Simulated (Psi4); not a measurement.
**Geometry relaxation of GaF (part 1 of 2)**

System: GaF.
Method: M06-2X/aug-cc-pVDZ, RKS (Psi4 1.11).

The geometry comes from this level: PBE0-D4/def2-TZVP.

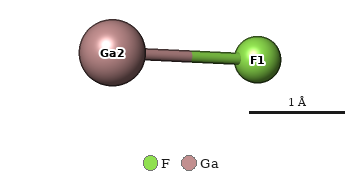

**Figure 1.** The starting structure (ball-and-stick view, seen at a tilt; atoms are numbered from 1 in the order of the input). Sticks mark near contacts.

**The input (run.py)**
```python
import psi4

psi4.set_memory('1600 MB')
psi4.set_num_threads(1)
psi4.set_output_file('fga.out', False)

with open('fga.xyz') as f:
    atoms = ''.join(f.readlines()[2:])
mol = psi4.geometry('0 1\n' + atoms + 'symmetry c1')

psi4.set_options({
    'basis': 'aug-cc-pVDZ',
    'geom_maxiter': 60,
    'df_basis_scf': 'def2-universal-jkfit',
})

E = psi4.optimize("M06-2X", molecule=mol)
print('E =', round(E, 9))
print(mol.to_string(dtype='xyz', units='Angstrom'))
for k, v in sorted(psi4.core.scalar_variables().items()):
    print(f'{k:45s} {v:18.10f}')
```

**File fga.xyz**
```
2
FGa
F      0.000000     0.000000     0.006300
Ga     0.000000     0.000000     1.792850
```

Hardware: 1 thread of Intel Xeon @ 2.50GHz (Skylake/Cascade Lake), 12 GiB of memory available, shared host.

Command:
```bash
python run.py
```

**Log**
```
Psi4 1.11 release

gradient() will perform analytic gradient computation.

   => Loading Basis Set <=

    Name: AUG-CC-PVDZ
    Role: ORBITAL
    Keyword: BASIS

         ---------------------------------------------------------
                                   SCF
                              RKS Reference
                        1 Threads,   1525 MiB Core
         ---------------------------------------------------------

  ==> Geometry <==

    Molecular point group: c1
    Full point group: C_inf_v

    Geometry (in Angstrom), charge = 0, multiplicity = 1:

       Center              X                  Y                   Z               Mass
    ------------   -----------------  -----------------  -----------------  -----------------
         F            0.000000000000     0.000000000000    -1.400516537244    18.998403162730
         GA           0.000000000000     0.000000000000     0.386033462756    68.925573500000

  Running in c1 symmetry.

  Rotational constants: A = ************  B =      0.35463  C =      0.35463 [cm^-1]
  Rotational constants: A = ************  B =  10631.55238  C =  10631.55238 [MHz]
  Nuclear repulsion =   82.639971888237099

  Charge       = 0
  Multiplicity = 1
  Electrons    = 40
  Nalpha       = 20
  Nbeta        = 20

  ==> Algorithm <==

  SCF Algorithm Type is DF.
  DIIS enabled.
  MOM disabled.
  Fractional occupation disabled.
  Guess Type is SAD.
  Energy threshold   = 1.00e-08
  Density threshold  = 1.00e-08
  Integral threshold = 1.00e-12

  ==> Primary Basis <==

  Basis Set: AUG-CC-PVDZ
    Blend: AUG-CC-PVDZ
    Number of shells: 23
    Number of basis functions: 59
    Number of Cartesian functions: 64
    Spherical Harmonics?: true
    Max angular momentum: 2

  ==> DFT Potential <==

   => LibXC <=

    Version 7.1.2

   => Composite Functional: M06-2X <=

    Deriv               =              1
    GGA                 =           TRUE
    Meta                =           TRUE

    Exchange Hybrid     =           TRUE
    MP2 Hybrid          =          FALSE

   => Exchange Functionals <=

    1.0000   XC_HYB_MGGA_X_M06_2X

   => Exact (HF) Exchange <=

    0.5400               HF

   => Correlation Functionals <=

    1.0000   XC_MGGA_C_M06_2X

   => LibXC Density Thresholds  <==

    XC_MGGA_C_M06_2X:  1.00E-12
    XC_HYB_MGGA_X_M06_2X:  1.00E-15

   => Molecular Quadrature <=

    Radial Scheme          =       TREUTLER
    Pruning Scheme         =           NONE
    Nuclear Scheme         =       TREUTLER

    Blocking Scheme        =         OCTREE
    BS radius alpha        =              1
    Pruning alpha          =              1
    Radial Points          =             75
    Spherical Points       =            302
    Total Points           =          44870
    Total Blocks           =            427
    Max Points             =            255
    Max Functions          =             59
    Weights Tolerance      =       1.00E-15

   => Loading Basis Set <=

    Name: DEF2-UNIVERSAL-JKFIT
    Role: JKFIT
    Keyword: DF_BASIS_SCF

  ==> Integral Setup <==

  DFHelper Memory: AOs need 0.011 GiB; user supplied 0.937 GiB.
  SCF_SUBTYPE=INCORE selected. In-core MEM_DF algorithm will be used.
  Using in-core AOs.

  ==> MemDFJK: Density-Fitted J/K Matrices <==

    J tasked:                   Yes
    K tasked:                   Yes
    wK tasked:                   No
    Memory [MiB]:               959
    Algorithm:                 Core
    Schwarz Cutoff:           1E-12
    Mask sparsity (%):       0.0000
    Fitting Condition:        1E-10

   => Auxiliary Basis Set <=

  Basis Set: DEF2-UNIVERSAL-JKFIT
    Blend: DEF2-UNIVERSAL-JKFIT
    Number of shells: 85
    Number of basis functions: 343
    Number of Cartesian functions: 464
    Spherical Harmonics?: true
    Max angular momentum: 5

  Cached 100.0% of DFT collocation blocks in 0.181 [GiB].

  Minimum eigenvalue in the overlap matrix is 4.0004810769E-03.
  Reciprocal condition number of the overlap matrix is 1.0456615225E-03.
    Using symmetric orthogonalization.

  ==> Pre-Iterations <==

  SCF Guess: Superposition of Atomic Densities via on-the-fly atomic UHF (no occupation information).

   -------------------------
    Irrep   Nso     Nmo
   -------------------------
     A         59      59
   -------------------------
    Total      59      59
   -------------------------

  ==> Iterations <==

                           Total Energy        Delta E     RMS |[F,P]|

   @DF-RKS iter SAD: -2020.10161974009679   -2.02010e+03   0.00000e+00
   @DF-RKS iter   1: -2024.27376845682443   -4.17215e+00   1.51448e-02 ADIIS/DIIS
   @DF-RKS iter   2: -2024.63576818525416   -3.62000e-01   7.19748e-03 ADIIS/DIIS
   @DF-RKS iter   3: -2024.70143063669116   -6.56625e-02   7.28644e-04 ADIIS/DIIS
   @DF-RKS iter   4: -2024.70180419135500   -3.73555e-04   5.05355e-04 ADIIS/DIIS
   @DF-RKS iter   5: -2024.70209508805692   -2.90897e-04   5.73219e-05 DIIS
   @DF-RKS iter   6: -2024.70209960937018   -4.52131e-06   5.03672e-06 DIIS
   @DF-RKS iter   7: -2024.70209969626649   -8.68963e-08   1.12654e-06 DIIS
   @DF-RKS iter   8: -2024.70209970124642   -4.97994e-09   1.81724e-07 DIIS
   @DF-RKS iter   9: -2024.70209970137921   -1.32786e-10   2.95804e-08 DIIS
   @DF-RKS iter  10: -2024.70209970138171   -2.50111e-12   4.34327e-09 DIIS
  Energy and wave function converged.

  ==> Post-Iterations <==

   Electrons on quadrature grid:
      Ntotal   =   39.9999690614 ; deviation = -3.094e-05

    Orbital Energies [Eh]
    ---------------------

    Doubly Occupied:

       1A   -374.800057     2A    -46.681085     3A    -41.435736
       4A    -41.435736     5A    -41.433769     6A    -25.201207
       7A     -5.795405     8A     -4.065571     9A     -4.065571
      10A     -4.058561    11A     -1.255250    12A     -1.025192
      13A     -1.025190    14A     -1.018976    15A     -1.018976
      16A     -1.013044    17A     -0.521296    18A     -0.459170
      19A     -0.459170    20A     -0.318145

    Virtual:

      21A     -0.030062    22A     -0.030062    23A      0.006930
      24A      0.020569    25A      0.031430    26A      0.031430
      27A      0.073624    28A      0.106019    29A      0.106020
      30A      0.123697    31A      0.123697    32A      0.124577
      33A      0.264999    34A      0.297766    35A      0.297766
      36A      0.327598    37A      0.328006    38A      0.328006
      39A      0.370233    40A      0.456749    41A      0.456756
      42A      0.484318    43A      0.484318    44A      0.499360
      45A      0.700910    46A      1.222292    47A      1.222664
      48A      1.355147    49A      1.355147    50A      1.398624
      51A      1.572701    52A      1.572701    53A      1.926236
      54A      2.462372    55A      4.558039    56A      4.559161
      57A      4.646972    58A      4.646972    59A      4.753035

    Final Occupation by Irrep:
              A
    DOCC [    20 ]
    NA   [    20 ]
    NB   [    20 ]

  @DF-RKS Final Energy: -2024.70209970138171

   => Energetics <=

    Nuclear Repulsion Energy =             82.6399718882370991
    One-Electron Energy =               -2988.4531748382878504
    Two-Electron Energy =                 921.5153136422823081
    DFT Exchange-Correlation Energy =     -40.4042103936129990
    Empirical Dispersion Energy =           0.0000000000000000
    VV10 Nonlocal Energy =                  0.0000000000000000
    Total Energy =                      -2024.7020997013814849

Computation Completed

Properties will be evaluated at   0.000000,   0.000000,   0.000000 [a0]

Properties computed using the SCF density matrix

 Multipole Moments:

 ------------------------------------------------------------------------------------
     Multipole            Electronic (a.u.)      Nuclear  (a.u.)        Total (a.u.)
 ------------------------------------------------------------------------------------

 L = 1.  Multiply by 2.5417464519 to convert [e a0] to [Debye]
 Dipole X            :          0.0000000            0.0000000            0.0000000
 Dipole Y            :         -0.0000000            0.0000000           -0.0000000
 Dipole Z            :          2.0919301           -1.2049111            0.8870190
 Magnitude           :                                                    0.8870190

 ------------------------------------------------------------------------------------

	total time  =          5 seconds =       0.08 minutes

         ------------------------------------------------------------
                                   SCF GRAD
         ------------------------------------------------------------

  ==> Geometry <==

    Molecular point group: c1
    Full point group: C_inf_v

    Geometry (in Angstrom), charge = 0, multiplicity = 1:

       Center              X                  Y                   Z               Mass
    ------------   -----------------  -----------------  -----------------  -----------------
         F            0.000000000000     0.000000000000    -1.400516537244    18.998403162730
         GA           0.000000000000     0.000000000000     0.386033462756    68.925573500000

  Nuclear repulsion =   82.639971888237099

  ==> Basis Set <==

  Basis Set: AUG-CC-PVDZ
    Blend: AUG-CC-PVDZ
    Number of shells: 23
    Number of basis functions: 59
    Number of Cartesian functions: 64
    Spherical Harmonics?: true
    Max angular momentum: 2

  ==> DFJKGrad: Density-Fitted SCF Gradients <==

    Gradient:                    1
    J tasked:                  Yes
    K tasked:                  Yes
    wK tasked:                  No
    Integrals threads:           1
    Memory [MiB]:             1144
    Schwarz Cutoff:          1E-12
    Fitting Condition:       1E-10

   => Auxiliary Basis Set <=

  Basis Set: DEF2-UNIVERSAL-JKFIT
    Blend: DEF2-UNIVERSAL-JKFIT
    Number of shells: 85
    Number of basis functions: 343
    Number of Cartesian functions: 464
    Spherical Harmonics?: true
    Max angular momentum: 5

   => Molecular Quadrature <=

    Radial Scheme          =       TREUTLER
    Pruning Scheme         =           NONE
    Nuclear Scheme         =       TREUTLER

    Blocking Scheme        =         OCTREE
    BS radius alpha        =              1
    Pruning alpha          =              1
    Radial Points          =             75
    Spherical Points       =            302
    Total Points           =          44870
    Total Blocks           =            427
    Max Points             =            255
    Max Functions          =             59
    Weights Tolerance      =       1.00E-15

  -Total Gradient:
     Atom            X                  Y                   Z
    ------   -----------------  -----------------  -----------------
       1        0.000000000000     0.000000000000     0.005952658686
       2        0.000000000000     0.000000000000    -0.007076814723

	total time  =          2 seconds =       0.03 minutes

    			-----------------------------------------

    			 OPTKING 3.0: for geometry optimizations

    			        with contributions from

    			-----------------------------------------

	                            ===> Fragment 1 <==

	 Z (Atomic Numbers)          Masses                          Geom
	       9.000000            18.998403          0.00000000  0.00000000 -2.64659269
	      31.000000            68.925573          0.00000000  0.00000000  0.72949752

	 - Coordinate -           - BOHR/RAD -       - ANG/DEG -
	 R(1,2)           =         3.376090           1.786550

	        --- Internal Coordinate Step in ANG or DEG, aJ/ANG or AJ/DEG ---
	-------------------------------------------------------------------------------
	           Coordinate      Previous         Force          Change          New
	           ----------      --------        ------          ------        ------
	               R(1,2)       1.78655        0.05367        0.01266       1.79921
	-------------------------------------------------------------------------------

	                                 ==> Convergence Check <==

	Measures of convergence in internal coordinates in au.

	Criteria marked as inactive (o), active & met (*), and active & unmet ( ).

	----------------------------------------------------------------------------------------------~
	   Step    Total Energy     Delta E     Max Force     RMS Force      Max Disp      RMS Disp   ~
	----------------------------------------------------------------------------------------------~
	  Convergence Criteria     1.00e-06 *    3.00e-04 *             o    1.20e-03 *             o~
	----------------------------------------------------------------------------------------------~
	     1   -2024.70209970   -2.02e+03      6.51e-03      6.51e-03 o    2.39e-02      2.39e-02 o  ~
	----------------------------------------------------------------------------------------------

Next Geometry in Ang
	Fragment 1 (Ang)

	    F   0.0000000000   0.0000000000  -1.4068488546
	   Ga   0.0000000000   0.0000000000   0.3923657801

    Structure for next step:
    Molecular point group: c1
    Full point group: C_inf_v

    Geometry (in Angstrom), charge = 0, multiplicity = 1:

    F            0.000000000000     0.000000000000    -1.410444627851
    GA           0.000000000000     0.000000000000     0.388770006805

gradient() will perform analytic gradient computation.

  ==> Geometry <==

    Molecular point group: c1
    Full point group: C_inf_v

    Geometry (in Angstrom), charge = 0, multiplicity = 1:

       Center              X                  Y                   Z               Mass
    ------------   -----------------  -----------------  -----------------  -----------------
         F            0.000000000000     0.000000000000    -1.410444627851    18.998403162730
         GA           0.000000000000     0.000000000000     0.388770006805    68.925573500000

  Running in c1 symmetry.

  Rotational constants: A = ************  B =      0.34966  C =      0.34966 [cm^-1]
  Rotational constants: A = ************  B =  10482.40859  C =  10482.40859 [MHz]
  Nuclear repulsion =   82.058270832795131

  Charge       = 0
  Multiplicity = 1
  Electrons    = 40
  Nalpha       = 20
  Nbeta        = 20

  ==> Algorithm <==

  SCF Algorithm Type is DF.
  DIIS enabled.
  MOM disabled.
  Fractional occupation disabled.
  Guess Type is READ.
  Energy threshold   = 1.00e-08
  Density threshold  = 1.00e-08
  Integral threshold = 1.00e-12

   => Molecular Quadrature <=

    Radial Scheme          =       TREUTLER
    Pruning Scheme         =           NONE
    Nuclear Scheme         =       TREUTLER

    Blocking Scheme        =         OCTREE
    BS radius alpha        =              1
    Pruning alpha          =              1
    Radial Points          =             75
    Spherical Points       =            302
    Total Points           =          44870
    Total Blocks           =            428
    Max Points             =            256
    Max Functions          =             59
    Weights Tolerance      =       1.00E-15

   => Loading Basis Set <=

    Name: AUG-CC-PVDZ
    Role: ORBITAL
    Keyword: BASIS

  Reading orbitals from file scr/output.180.npy, no projection.

   => Auxiliary Basis Set <=

  Basis Set: DEF2-UNIVERSAL-JKFIT
    Blend: DEF2-UNIVERSAL-JKFIT
    Number of shells: 85
    Number of basis functions: 343
    Number of Cartesian functions: 464
    Spherical Harmonics?: true
    Max angular momentum: 5

  Cached 100.0% of DFT collocation blocks in 0.181 [GiB].

  Minimum eigenvalue in the overlap matrix is 4.0708948040E-03.
  Reciprocal condition number of the overlap matrix is 1.0655335559E-03.
    Using symmetric orthogonalization.

  ==> Pre-Iterations <==

  SCF Guess: Orbitals guess was supplied from a previous computation.
```

The Psi4 run behind this (2 atoms in its input) needed 20 s of wall time on one thread of Intel Xeon Platinum 8259CL (Skylake/Cascade Lake). The machine was shared with other jobs, which can slow a run.
